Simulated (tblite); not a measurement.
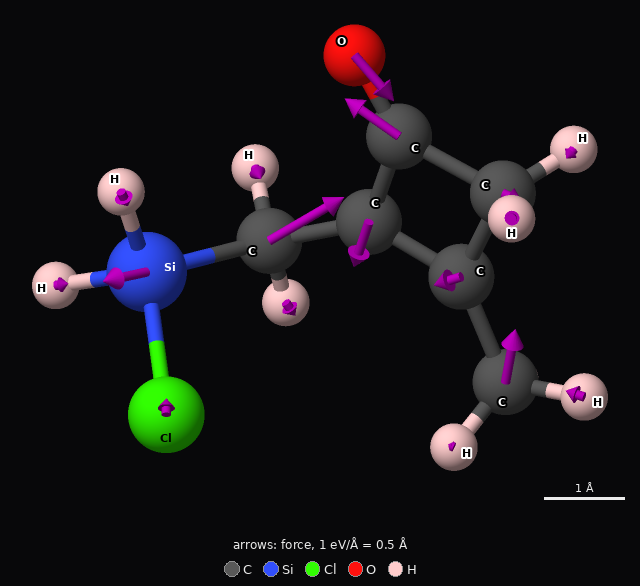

Starting geometry of C₆H₉ClOSi with the computed forces as purple arrows. Style: ball-and-stick. Shown at a tilt.

Method: GFN2-xTB geometry optimisation, gas phase (tblite). 

Q: What follows when this structure is relaxed?

A: It isn't relaxed: the largest force vector, on a C atom, is 2.23 eV/Å. The final displacements have little in common with the starting forces (cosine between the two patterns 0.09). The atom that moves furthest after the best rigid fit is an H atom (1.10 Å). By element the largest moves are H 1.10 Å, Cl 0.50 Å, C 0.23 Å, Si 0.17 Å, O 0.15 Å. Some distances before and after: C–C 1.555 → 1.480 Å, C–C 1.537 → 1.475 Å, C–Si 1.862 → 1.915 Å, Cl–Si 2.056 → 2.017 Å. Among the angles between lasting bonds that change: C–C–Si 114.8° → 110.3°, C–C–O 132.4° → 136.3°, C–C–C 133.5° → 129.8°. Among other motions, torsion angles change about C–C by about 55°. After 166 geometry steps the energy has fallen by 29.9 kJ/mol. The run took 1.5 s on 1 thread of Arm Neoverse V1, on a shared host.
